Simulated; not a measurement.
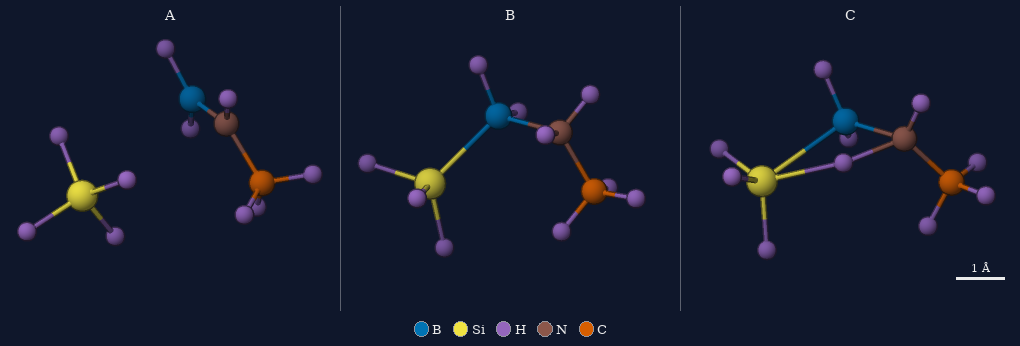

Three geometries of CH₁₀BNSi: a saddle point and the two minima that it joins, in shuffled order. Style: ball-and-stick. Shown face on. Sticks join atoms that are closer than about 1.2 times the sum of their covalent radii (a little more with hydrogen).

Stationary points at PBE0-D4/def2-TZVP, single-point energies with B2PLYP (def2-TZVPP where no basis is named). The energies are electronic, without zero-point or thermal terms, and both ends are the minima reached downhill from the saddle, with any fragments still in contact.

Q: Which frame is the transition state, what reaction does it lead through, and what barrier is to be expected?

A: Frame C is the saddle point. Counted by bonded pieces, B holds CH₁₀BNSi and A holds CH₆BN + SiH₄. From B over the saddle to A, a bond forms: H–Si (3.10 → 1.83 → 1.49 Å). Bonds break: B–Si (2.02 → 2.21 → 3.70 Å), H–N (1.02 → 1.38 → 3.19 Å). The saddle has one imaginary mode, 1388i cm⁻¹. With B2PLYP the barrier is 1.84 eV from B and 2.19 eV from A, and A lies 0.34 eV below B.

Timing: 6 timed runs behind this (inputs of 14 atoms) took 5.5 s to 2.8 min of wall time each (median 79 s), on 4 threads of Arm Neoverse V1. Launch command: `dft run in.yaml --threads 4 --pin off --events-out ev --progress --plain --max-ram 9574MiB`. The hosts were shared, and the program was a development build.
